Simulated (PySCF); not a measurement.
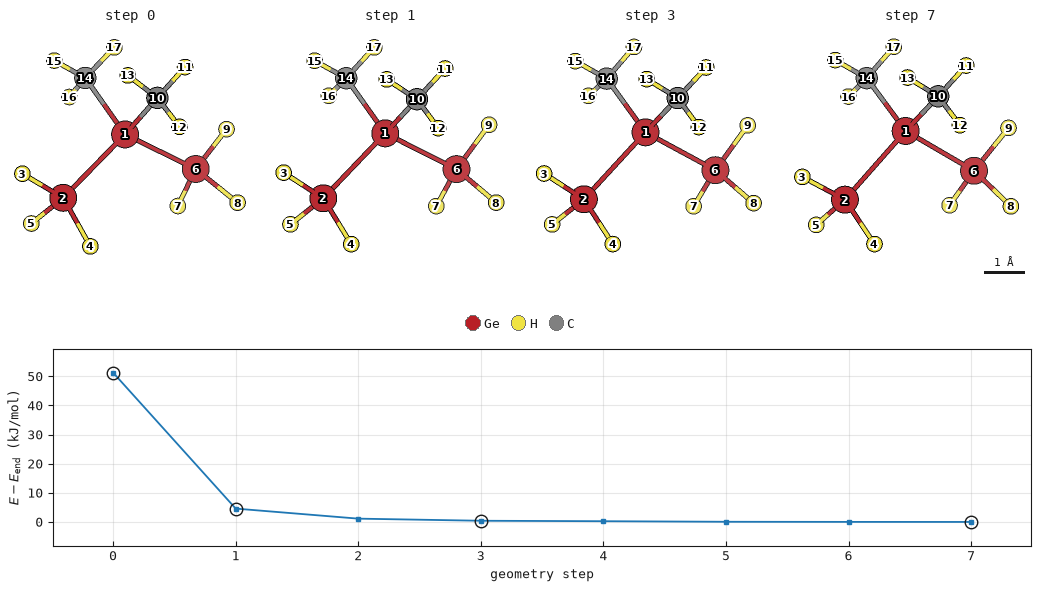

Frames of a relaxation of C₂H₁₂Ge₃, marked on the history of the run. A ball-and-stick model, seen at a tilt.

The start comes from GFN2-xTB. Its atoms were then displaced at random by about 0.03 Å.

These are results of PBE0-D3(BJ)/def2-SVP geometry optimisation, gas phase in PySCF, not measurements. 

Describe the path.

H8 moves most after the best rigid fit: 0.23 Å. By element the largest moves are H 0.23 Å, Ge 0.14 Å, C 0.05 Å. Some distances before and after: Ge1–C10 2.073 → 1.963 Å, Ge6–H9 1.440 → 1.544 Å, Ge1–Ge6 2.357 → 2.427 Å, C14–H15 1.048 → 1.100 Å. Among the angles between lasting bonds that change: Ge1–Ge6–H8 118.4° → 111.1°, Ge2–Ge1–Ge6 116.2° → 109.0°, Ge1–C14–H16 104.5° → 110.8°. After 7 geometry steps the energy has fallen by 51.3 kJ/mol. The run took 7 min on 1 thread of Intel(R) Xeon(R) Processor @ 2.50GHz (shared host). From step 0 to 1: H13 moves most (0.14 Å), energy −46.7 kJ/mol. From step 1 to 3: H8 moves most (0.08 Å), energy −4.18 kJ/mol. From step 3 to 7: H5 moves most (0.12 Å), energy −0.41 kJ/mol.
